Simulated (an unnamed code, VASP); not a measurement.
# GaP in two plane-wave programs

Wanted: the spread between two codes on one cell, functional and k mesh. The cell comes out of the VASP series on this material, whose earlier steps may have relaxed, scaled or displaced it; both programs get it as it stands.

Main program and level: unnamed code; plane waves, with VASP 6.6.1 beside it; relaxation of cell and atoms at LDA.

## Step 1: The structure

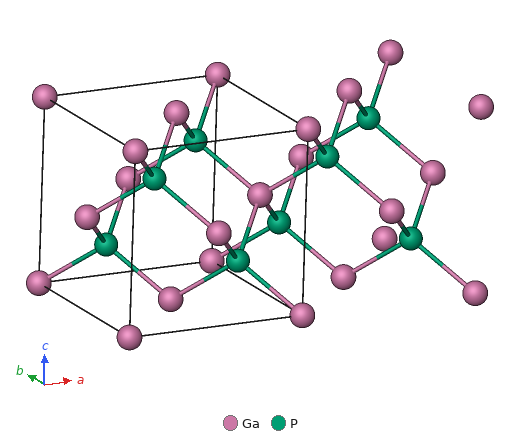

Start, viewed slightly off an axis; gallium pink, phosphorus teal. 2×1×1 cells are drawn. This picture shows the conventional cell, with its axes. Bonds to atoms that aren't drawn are left out. Some periodic images of atoms are drawn too.

## Step 2: unnamed code: relaxation of cell and atoms, LDA

The unnamed code runs on its default PAW (the set named soft_2) files.

The relaxed volume is the usual yardstick between codes: its relative difference is about their pressure difference at one cell divided by the bulk modulus.

input.yaml

```yaml
crystal:
  lattice:
    - [0.0, 2.6961436778, 2.6961436778]
    - [2.6961436778, 0.0, 2.6961436778]
    - [2.6961436778, 2.6961436778, 0.0]
  atoms:
    - { symbol: Ga, position: [0.0, 0.0, 0.0] }
    - { symbol: P, position: [0.25, 0.25, 0.25] }
hamiltonian:
  xc: lda
  pseudopotentials: { kind: paw }
kpoints:
  mp_grid: { grid: [10, 10, 10] }
scf:
  occupations: { method: gaussian, width: 0.02 }
relax:
  f_tol: 0.01
  max_steps: 60
  cell: { stress_tol: 0.05 }
output:
  forces: true
  stress: true
```

Started as:

```bash
> dft run input.yaml --threads 4 --pin off --max-ram 9216MiB --backend cpu --events-out ev --progress --plain --runs-dir out
```

Numbers of over 12 decimals in the logs are rounded to 6 here.

The program printed:

```text
Engine: dft, aarch64-unknown-linux-gnu
Pseudopotentials: kind: paw
Pseudopotential: Ga, paw, valence charge 13, recommended cutoff 420 eV (normal), Ga.paw
Pseudopotential: P, paw, valence charge 5, recommended cutoff 420 eV (normal), P.paw
Functional definition: SPW92
  exchange = slater_x
  correlation = pw_c
Crystal: 2 atoms, lattice volume = 39.198 Å³
Basis set: ecut = 420 eV, 749 PW (Γ)
Bands: 13, of which v1, the nominal top of the filled ones, is band 9 counted from 1 (8 counted from 0)
Symmetry: 24 space group operations
Space group: F-43m (ITA 216), of the structure as read, at distance tolerance 3.4e-5 Å
k-points: 47 of 1000 (time reversal used)
Non-local potential: Ga, projectors of the file, l = 0: 2, l = 1: 2, l = 2: 3, l = 3: 1
Non-local potential: P, projectors of the file, l = 0: 2, l = 1: 2, l = 2: 2
PAW form: soft (Blöchl's): semilocal exchange-correlation on the pseudo side does not see the compensation charge
PAW frozen core: Ga, regenerated for the run's functional, and the local potential with it (the file was generated under x = pbe(κ = 0.804, μ = 0.219515), c = pbe(β = 0.066725))
PAW frozen core: P, regenerated for the run's functional, and the local potential with it (the file was generated under x = pbe(κ = 0.804, μ = 0.219515), c = pbe(β = 0.066725))
PAW one-centre angular grid: Ga, 590 points (default); XC on 64 Gauss nodes
PAW one-centre angular grid: P, 110 points (default); XC on 64 Gauss nodes
Initial density: superposition of atomic densities (neutral atoms: chi_scale 0, normalization atom), corrected by the library's trained network
Initial wavefunctions: pseudopotential atomic-orbital guess
Functional: x = slater, c = lda
SCF iter   1: F=—  HF=-4433.774011 eV  |F-HF|=—  |Δ(HF+E_count)|=         —  Δρ=6.47e-3  dr2=1.61e-2  ethr=1.77e-3  ⟨swp⟩=6.4  Hψ=4172  notcnv=0
preconditioner: auto → none  [insulator: Δε(μ)=1.345 eV  Ē_g=15.642 eV  σ=0.020 eV  W_gap=1.00  n_scr=14 (ndim 8)  ℏωp=25.2 eV  f_vac=0.009  D(μ)=0.00/eV (n_scr^D=0)  ε∞_Penn≈3.6]
SCF iter   2: F=—  HF=-4433.768391 eV  |F-HF|=—  |Δ(HF+E_count)|=   5.62e-3  Δρ=3.06e-3  dr2=1.56e-3  ethr=8.96e-5  ⟨swp⟩=3.1  Hψ=1357  notcnv=0
SCF iter   3: F=—  HF=-4433.768002 eV  |F-HF|=—  |Δ(HF+E_count)|=   3.88e-4  Δρ=9.70e-4  dr2=2.69e-4  ethr=8.64e-6  ⟨swp⟩=2.0  Hψ=1219  notcnv=0
SCF iter   4: F=—  HF=-4433.767906 eV  |F-HF|=—  |Δ(HF+E_count)|=   9.65e-5  Δρ=3.76e-4  dr2=2.42e-5  ethr=1.49e-6  ⟨swp⟩=2.0  Hψ=1137  notcnv=0
SCF iter   5: F=—  HF=-4433.767901 eV  |F-HF|=—  |Δ(HF+E_count)|=   4.66e-6  Δρ=2.01e-5  dr2=9.74e-8  ethr=1.35e-7  ⟨swp⟩=3.0  Hψ=1124  notcnv=0
SCF iter   6: F=-4433.767901 eV  HF=-4433.767901 eV  |F-HF|=4.07e-9  |Δ(HF+E_count)|=   7.99e-9  Δρ=3.98e-6  dr2=4.23e-9  ethr=5.41e-10  ⟨swp⟩=3.0  Hψ=2329  notcnv=0
SCF 1 converged in 6 iterations: F = -4433.767901 eV  dr2 = 4.23e-9
  greatest PAW one-centre occupation: 0.994 electrons in one spin orbital (limit 2), on the Ga atom at site 0 (counted from 0), in its partial waves of l = 2
relax step   1: F+E_penalty+E_count = -4433.76790125 eV  Δ(F+E_penalty+E_count) = +0.000e0 eV  max|allowed force component| = 2.498e-16 eV/Å  Δτ_max = 0.0000 Å  P = -0.053 GPa  Ω = 39.198 Å³  (6 SCF iters, dr2 threshold 1.00e-7 eV, accepted)
[...]
relax step   2: F+E_penalty+E_count = -4433.76790938 eV  Δ(F+E_penalty+E_count) = -8.135e-6 eV  max|allowed force component| = 6.129e-17 eV/Å  Δτ_max = 0.0000 Å  P = -0.017 GPa  Ω = 39.182 Å³  energy of the carried Pulay correction = +4.726e-6 eV  (3 SCF iters, dr2 threshold 6.98e-9 eV, accepted)
[...]
relax step   3: F+E_penalty+E_count = -4433.76790939 eV  Δ(F+E_penalty+E_count) = -1.713e-9 eV  max|allowed force component| = 4.163e-17 eV/Å  Δτ_max = 0.0000 Å  P = -0.017 GPa  Ω = 39.182 Å³  stress off target by 1.68e-2 GPa  SCF on the basis re-selected at this cell (its energy is not comparable with the rows above)  (4 SCF iters)
basis re-selected at this cell: Δ(F+E_penalty+E_count) = -1.713e-9 eV, ΔP = -0.000 GPa vs the last step (what re-selecting the basis moved, of the pressure what is left beyond the Pulay correction that the steps carried, after the strain that the cell walked since its last selection, with what the two solves' SCF thresholds leave and, on support functions, any second-order correction that the steps lacked; it is no m [...]
SCF converged after 4 iterations
Free energy (F): -4433.767909 eV
Harris-Foulkes:  -4433.767909 eV  (|F-HF|=9.09e-12)
Internal energy: -4433.767909 eV  (E = F + TS)
E sigma→0 (E₀):  -4433.767909 eV
Fermi energy:    7.958059 eV
--- Per-component energies (eV) ---
  E_band       = -58.397081
  E_kinetic    = 187.677120
  E_local      = -2183.963125  (includes V_loc(G=0)·N_el)
  E_nonlocal   = 462.035333
  E_hartree    = 1009.051496
  E_xc         = -130.658575
  E_vxc        = -120.344776  (∫ρ·V_xc dr)
  E_paw        = -2452.762577  (= ΣΔE_a)
  E_vpaw       = -421.904650  (= ΣTr[D̂ρ^β])
  E_aug_tail   = -0.000127  (compensation charges beyond the density's cutoff)
  E_ewald      = -1326.993286
  E_core_change = 1.845831  (= ΣΔE_core)
  E_smearing   = -0.000000  (= −TS)
  E_closure    = 0.000000  (closes the sum)
  Σ components = -4433.767909   (vs F -4433.767909, Δ=0.00e0)
--- Forces (eV/Å), atoms counted from 1 ---
  atom   1  Ga     0.00000000    -0.00000000    -0.00000000
  atom   2  P     -0.00000000     0.00000000     0.00000000
  max |Σ_I F_I| component: 4.63e-17 eV/Å
--- Stress (GPa, compression-positive) ---
       -0.016790       0.000000      -0.000000
       -0.000000      -0.016790       0.000000
       -0.000000       0.000000      -0.016790
  P = ⅓ Tr σ = -0.0168 GPa (-0.168 kbar)
--- Relaxed structure (2 steps of the walk, 2 accepted, 1 SCFs on fresh bases) ---
  F+E_penalty+E_count = -4433.76790939 eV   max|allowed force component| = 4.163e-17 eV/Å   (the final SCF, on the basis selected at the relaxed cell)
  cell:  # Å, volume = 39.1818 Å³
    - [0, 2.695783, 2.695783]
    - [2.695783, 0, 2.695783]
    - [2.695783, 2.695783, 0]
  atoms:
    - { symbol: Ga, position: [0, 0, 0] }
    - { symbol: P, position: [0.250000, 0.250000, 0.250000] }
```

It took 1.9 s on 4 threads of Arm Neoverse V1, shared host; peak memory 0.33 GiB.

## Step 3: VASP: relaxation of cell and atoms, LDA

The same cell, functional (in two slightly different forms), mesh and smearing now go to VASP, with its own data sets and cutoff.

Lines of VASP's logs that name or quote its potential files are left out.

INCAR

```
SYSTEM = GaP
PREC = Accurate
ENCUT = 450
EDIFF = 1E-07
NELM = 120
ISMEAR = 0
SIGMA = 0.02
LREAL = .FALSE.
ALGO = Normal
GGA = CA
NBANDS = 15
LORBIT = 11
LWAVE = .FALSE.
LCHARG = .FALSE.
KPAR = 16
IBRION = 2
NSW = 40
ISIF = 3
EDIFFG = -0.005
POTIM = 0.4
```

POSCAR

```
GaP
1.0
    0.0000000000      2.6961436778      2.6961436778
    2.6961436778      0.0000000000      2.6961436778
    2.6961436778      2.6961436778      0.0000000000
Ga P
1 1
Direct
    0.0000000000      0.0000000000      0.0000000000
    0.2500000000      0.2500000000      0.2500000000
```

KPOINTS

```
Automatic mesh
0
Gamma
10 10 10
0 0 0
```

PAW data sets: Ga_d and P (LDA family, release 64).

Started as:

```bash
> mpirun -np 16 vasp_std
```

The program printed:

```text
[banner, memory and clock lines left out]
running   16 mpi-ranks, on    1 nodes
 distrk:  each k-point on    1 cores,   16 groups
 distr:  one band on    1 cores,    1 groups

 POSCAR found type information on POSCAR GaP
 POSCAR found :  2 types and       2 ions
|                                                                             |
|           W    W    AA    RRRRR   N    N  II  N    N   GGGG   !!!           |
|           W    W   A  A   R    R  NN   N  II  NN   N  G    G  !!!           |
|           W    W  A    A  R    R  N N  N  II  N N  N  G       !!!           |
|           W WW W  AAAAAA  RRRRR   N  N N  II  N  N N  G  GGG   !            |
|           WW  WW  A    A  R   R   N   NN  II  N   NN  G    G                |
|           W    W  A    A  R    R  N    N  II  N    N   GGGG   !!!           |
|                                                                             |
|     For optimal performance we recommend to set                             |
|       NCORE = 2 up to number-of-cores-per-socket                            |
|     NCORE specifies how many cores store one orbital (NPAR=cpu/NCORE).      |
|     This setting can greatly improve the performance of VASP for DFT.       |
|     The default, NCORE=1 might be grossly inefficient on modern             |
|     multi-core architectures or massively parallel machines. Do your        |
|     Unfortunately you need to use the default for GW and RPA                |
|     calculations (for HF NCORE is supported but not extensively tested      |
|     yet).                                                                   |
|                                                                             |

 LDA part: xc-table for (Slater(with rela. corr.)+CA(PZ))
 , standard interpolation
 POSCAR, INCAR and KPOINTS ok, starting setup
 FFT: planning ... GRIDC
 FFT: planning ... GRID_SOFT
 FFT: planning ... GRID
 WAVECAR not read
 entering main loop
       N       E                     dE             d eps       ncg     rms          rms(c)
DAV:   1     0.786215732760E+02    0.78622E+02   -0.84974E+03  1418   0.160E+03
DAV:   2    -0.460074856391E+01   -0.83222E+02   -0.79840E+02  1592   0.311E+02
DAV:   3    -0.106835579561E+02   -0.60828E+01   -0.60583E+01  1809   0.682E+01
DAV:   4    -0.107835863169E+02   -0.10003E+00   -0.10000E+00  1678   0.948E+00
DAV:   5    -0.107857670221E+02   -0.21807E-02   -0.21805E-02  1881   0.124E+00    0.449E+00
DAV:   6    -0.105077709242E+02    0.27800E+00   -0.38665E-01  2170   0.113E+01    0.290E+00
DAV:   7    -0.104573047015E+02    0.50466E-01   -0.93457E-02  1823   0.224E+00    0.107E+00
DAV:   8    -0.104526791611E+02    0.46255E-02   -0.12302E-02  1803   0.129E+00    0.210E-01
DAV:   9    -0.104526412634E+02    0.37898E-04   -0.10431E-03  2072   0.422E-01    0.631E-02
DAV:  10    -0.104526386225E+02    0.26409E-05   -0.52882E-05  2168   0.897E-02    0.248E-02
DAV:  11    -0.104526447173E+02   -0.60948E-05   -0.89449E-06  1772   0.444E-02    0.752E-03
DAV:  12    -0.104526445111E+02    0.20614E-06   -0.51933E-07  1747   0.794E-03    0.506E-03
DAV:  13    -0.104526444864E+02    0.24771E-07   -0.21150E-07  1633   0.470E-03
   1 F= -.10452644E+02 E0= -.10452644E+02  d E =-.104526E+02
 curvature:   0.00 expect dE= 0.000E+00 dE for cont linesearch  0.000E+00
 trial: gam= 0.00000 g(F)=  0.246E-46 g(S)=  0.108E-06 ort = 0.000E+00 (trialstep = 0.100E+01)
 search vector abs. value=  0.108E-06
 reached required accuracy - stopping structural energy minimisation
```

OUTCAR, selected parts (step 3):

```text
ion  position               nearest neighbor table
   1  0.000  0.000  0.000-   2 2.33   2 2.33   2 2.33   2 2.33
   2  0.250  0.250  0.250-   1 2.33   1 2.33   1 2.33   1 2.33

  LATTYP: Found a face centered cubic cell.
 ALAT       =     5.3922873556

 Subroutine GETGRP returns: Found 24 space group operations
 (whereof 24 operations were pure point group operations)

The static configuration has the point symmetry T_d .

 Found     47 irreducible k-points:

   k-points           NKPTS =     47   k-points in BZ     NKDIM =     47   number of bands    NBANDS=     15

   dimension x,y,z NGX =    28 NGY =   28 NGZ =   28
   dimension x,y,z NGXF=    56 NGYF=   56 NGZF=   56

   ENCUT  =  450.0 eV  33.07 Ry    5.75 a.u.   6.60  6.60  6.60*2*pi/ulx,y,z

   NELECT =      18.0000    total number of electrons

 k-points in reciprocal lattice and weights: Automatic mesh
   0.00000000  0.00000000  0.00000000       0.001
   0.10000000  0.00000000  0.00000000       0.008
   0.20000000  0.00000000  0.00000000       0.008
   0.30000000  0.00000000  0.00000000       0.008
   0.40000000  0.00000000  0.00000000       0.008
   0.50000000  0.00000000  0.00000000       0.004
   0.10000000  0.10000000  0.00000000       0.006
   0.20000000  0.10000000  0.00000000       0.024
   0.30000000  0.10000000  0.00000000       0.024
[...]
-0.30000000  0.40000000  0.20000000       0.024
  -0.30000000  0.50000000  0.20000000       0.012

 average (electrostatic) potential at core
       1 -66.2669       2 -84.3155

 E-fermi :   4.9467

 k-point     1 :       0.0000    0.0000    0.0000
  band No.  band energies     occupation
    ...
      5      -9.8142      2.00000
      6      -7.9145      2.00000
      7       4.8415      2.00000
      8       4.8415      2.00000
      9       4.8415      2.00000
     10       6.7470      0.00000
     11       8.6259      0.00000
     12       8.6259      0.00000
     13       8.6259      0.00000
     14      13.4808      0.00000
    ...

 k-point     2 :       0.1000    0.0000    0.0000
  band No.  band energies     occupation
    ...
      5      -9.8143      2.00000
      6      -7.7789      2.00000
      7       3.6236      2.00000
      8       4.6757      2.00000
      9       4.6757      2.00000
     10       7.2841      0.00000
     11       8.8758      0.00000
     12       8.8758      0.00000
     13       8.9869      0.00000
     14      14.1652      0.00000
    ...

 k-point     3 :       0.2000    0.0000    0.0000
  band No.  band energies     occupation
    ...
      5      -9.8138      2.00000
      6      -7.3851      2.00000
      7       1.7544      2.00000
      8       4.3207      2.00000
      9       4.3207      2.00000
     10       7.1397      0.00000
     11       9.3525      0.00000
     12       9.3525      0.00000
     13      10.3834      0.00000
     14      13.7184      0.00000
    ...

  Total       -0.0013632     -0.0013632     -0.0013632     -0.0000000      0.0000000      0.0000000
  in kB       -0.0557201     -0.0557201     -0.0557201     -0.0000000      0.0000000      0.0000000
  external PRESSURE =      -0.0557201 kB  Pullay stress =       0.0000000 kB

  energy-cutoff  :      450.00
  volume of cell :       39.20
      direct lattice vectors                 reciprocal lattice vectors
     0.000000000  2.696143678  2.696143678    -0.185450057  0.185450057  0.185450057
     2.696143678  0.000000000  2.696143678     0.185450057 -0.185450057  0.185450057
     2.696143678  2.696143678  0.000000000     0.185450057  0.185450057 -0.185450057

 POSITION                                       TOTAL-FORCE (eV/Angst)
 -----------------------------------------------------------------------------------
      0.00000      0.00000      0.00000        -0.000000     -0.000000     -0.000000
      1.34807      1.34807      1.34807         0.000000      0.000000      0.000000
 -----------------------------------------------------------------------------------
    total drift:                                0.000000      0.000000      0.000000

  FREE ENERGIE OF THE ION-ELECTRON SYSTEM (eV)
  ---------------------------------------------------
  free  energy   TOTEN  =       -10.4526444864 eV

  energy  without entropy=      -10.4526444864  energy(sigma->0) =      -10.45264449

 reached required accuracy - stopping structural energy minimisation

 total charge
# of ion       s       p       d       tot
------------------------------------------
    1        0.878   0.895  10.018  11.790
    2        1.023   1.533   0.000   2.556
--------------------------------------------------
tot          1.901   2.428  10.018  14.347

[... 3 further parts left out ...]
```

## Step 4: Comparison

Known differences besides the PAW data sets themselves: the two LDA forms differ slightly; both relaxations stop at a tolerance, which leaves soft axes loose, and VASP keeps its plane-wave basis; the cutoff is 420 eV in the unnamed code and 450 eV in VASP; the unnamed code makes its cores anew for this functional, VASP keeps those of its LDA data sets; the unnamed code adds a Pulay correction to the stress that steers its cell, VASP none. Total energies have different zeros and are not compared.

Compared:

```tsv
quantity	unnamed code	VASP	difference
volume (Å³)	39.18	39.20	-0.04 %
edge a after relaxation, in the typed setting (Å)	3.812	3.813	-0.01 %
```

The walks stopped with -0.02 GPa left in the unnamed code and -0.01 GPa in VASP; each walk ends within a tolerance, so the volume difference is uncertain by about these residues over the bulk modulus, most in soft cells.

## Step 5: Results

| Property | Result |
| --- | --- |
| difference in volume (relaxation of cell and atoms, LDA) | -0.040 % |

What this shows: The difference in volume is -0.040 % (relaxation of cell and atoms, LDA), within the 1.2 % picked in this series as the mark of a large difference, as far as the stopping tolerances let one tell. Differences of this kind measure data sets and numerical settings, not the functional's error against experiment.

[Lines on the potential files, build, host, timing and source positions are cut from VASP's logs without a mark.]

[Logs are printed without paths, hosts, clocks, repeated set-up lines and the standing remarks that a program may print on its own settings, such as how far it seeks lower states.]

[Hosts, paths, dates, database ids (printed as entryN), source tags and the programs' standing remarks are cut or masked in the printed files.]
